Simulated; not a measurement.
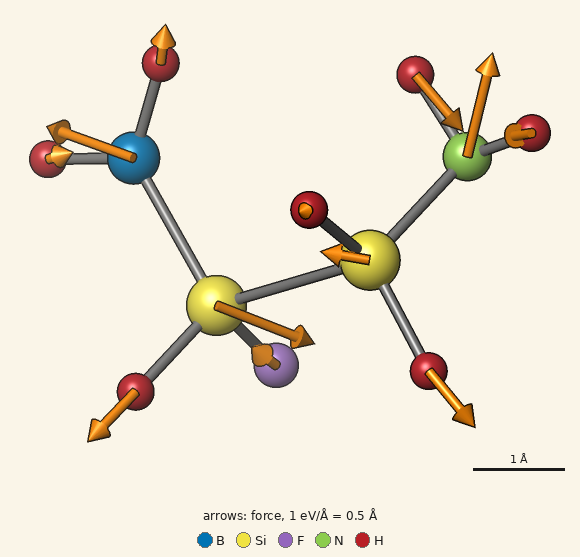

Starting geometry of BSi₂NH₇F (coarse preliminary run) with the computed forces as orange arrows. A ball-and-stick model, seen at a tilt.

The start comes from a force field.

The calculation used an electronic-structure code, RKS PBE-D4/def2-SVP. Set-up: force threshold 0.03 eV/Å; at most 200 steps.

> What follows when this structure is relaxed?

It isn't relaxed: the largest force vector, on the B atom, is 2.70 eV/Å. The final displacements have little in common with the starting forces (cosine between the two patterns 0.12). The largest move after the best rigid fit is that of an H atom, 1.34 Å. Largest moves by element: H 1.34 Å, F 0.23 Å, Si 0.11 Å, N 0.10 Å, B 0.06 Å. Near-neighbour distances that change, for instance: Si–Si 2.297 → 2.383 Å, H–Si 1.423 → 1.506 Å, B–Si 1.902 → 1.974 Å, H–N 1.078 → 1.023 Å. Among the angles between lasting bonds that change: Si–N–H 106.3° → 119.8°, Si–N–H 106.0° → 118.7°, Si–B–H 123.9° → 117.1°. Among other motions, groups turn about B–Si by about 75°. After 18 accepted moves (20 points after the start) the energy has fallen by 76.2 kJ/mol. Largest force component: 2.1 eV/Å at the start, 0.013 eV/Å at the end. The line search rejected the trial steps at points 8, 16 of the run, counted from 0. The run took 29 s on 4 threads of Arm Neoverse V1, on a shared host.
